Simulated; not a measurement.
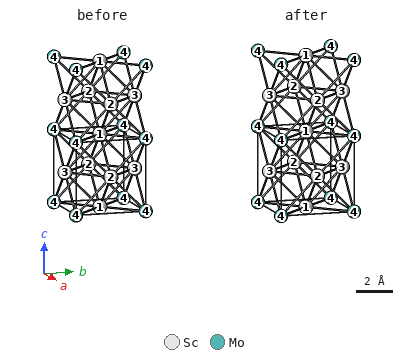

The structure of solid Sc3Mo (a generated structure, set up in P4/mmm) (coarse preliminary run) before (left) and after (right) a relaxation, at one scale.

A ball-and-stick model of the cell of the calculation, repeated 1 × 1 × 2 with one cell outlined, seen slightly off an axis.

Level of theory: DFT PBE, scalar-relativistic, plane waves, PAW. Settings: plane-wave cutoff 420 eV; k-point mesh 4 × 4 × 4; occupations gaussian; smearing width 0.1 eV; no spin polarisation; cell and atoms relaxed; force threshold 0.04 eV/Å; at most 70 steps.

**Summarise the run.**

After 2 accepted moves (3 points after the start) the energy has fallen by 95.0 meV per atom. All forces vanish by symmetry, so only the cell relaxes. Pressure: 12.70 GPa at the start and −0.11 GPa at the end. The SCF was repeated once at an unchanged geometry on a basis and grid sized afresh for the cell, which shifted the energy by 0.4 meV per atom at most. No atom moves by more than 0.005 Å relative to the cell. The volume changes by +14.2 %, with a = b 4.167 → 4.364 Å (+4.7 %), c 4.226 → 4.399 Å (+4.1 %). Among the contacts that change: Sc2–Sc3 2.946 → 3.086 Å, Sc1–Mo4 2.946 → 3.086 Å, Sc1–Sc2 2.967 → 3.098 Å, Sc2–Mo4 2.967 → 3.098 Å. The space group stays P4/mmm (No. 123).

Limits of the set-up: the k-point mesh is coarse for a cell with partly filled bands.

Cost: the PBE cell relaxation behind this (4 atoms in its input) needed 10 s (wall time) on one thread of Arm Neoverse V1, with a peak memory of 0.36 GiB. The command was `dft run input.yaml --threads 1 --pin off --max-ram 2560MiB --backend cpu --events-out ev --progress --plain --runs-dir out`. The host was shared with other jobs. The program was a development build.
